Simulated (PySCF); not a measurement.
The calculation's input:

```
{"job": {"kind": "nmr", "xc": "PBE0", "basis": "pcSseg-1"}, "charge": 0, "multiplicity": 1}
C      2.414658     0.820454    -0.083088
C      1.018950     0.226816    -0.384263
C      0.599451    -1.032953    -0.248038
P     -1.045111    -1.622317    -0.914140
C     -2.180826    -0.179876    -0.061728
C     -2.212999     1.100803    -0.711906
N     -2.413643     2.078411    -1.235328
H      3.054379    -0.012886     0.434958
H      2.805002     1.167922    -1.058759
H      2.462156     1.688249     0.649797
H      0.425776     1.134754    -0.621100
H      1.274320    -1.867004     0.151145
H     -1.378253    -2.582904     0.135806
H     -1.811545    -0.092411     0.919333
H     -3.204527    -0.629421    -0.127543
```

Command:

```sh
OMP_NUM_THREADS=1 python probes_run.py task.json out
```

Geometry: GFN2-xTB, normal-mode sample at 300 K.

All numbers below come from PBE0/pcSseg-1, SCF density, gas phase, non-relativistic in PySCF 2.14.0.

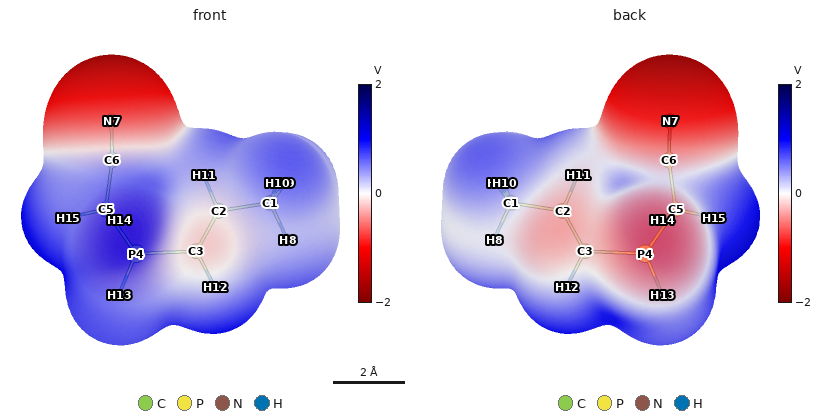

C5H8NP (SMILES C/C=C/PCC#N). The molecular electrostatic potential painted on the density surface at 0.001 e/bohr³, seen from the front and from behind; red is negative and blue positive.

**Where is the surface potential most negative and most positive?**

The most negative region (about −1.7 V, or −39 kcal/mol for a unit charge) lies over N7, the most positive (about +1.2 V, or +28 kcal/mol for a unit charge) over P4 and H15. N7 is a likely acceptor of a hydrogen bond.

Timing: the PBE0/pcSseg-1 NMR shielding run behind this (15 atoms in its input) took 22 s of wall time on one thread of Arm Neoverse V2, with a peak memory of 0.85 GiB. The host was shared, so the time is rough.
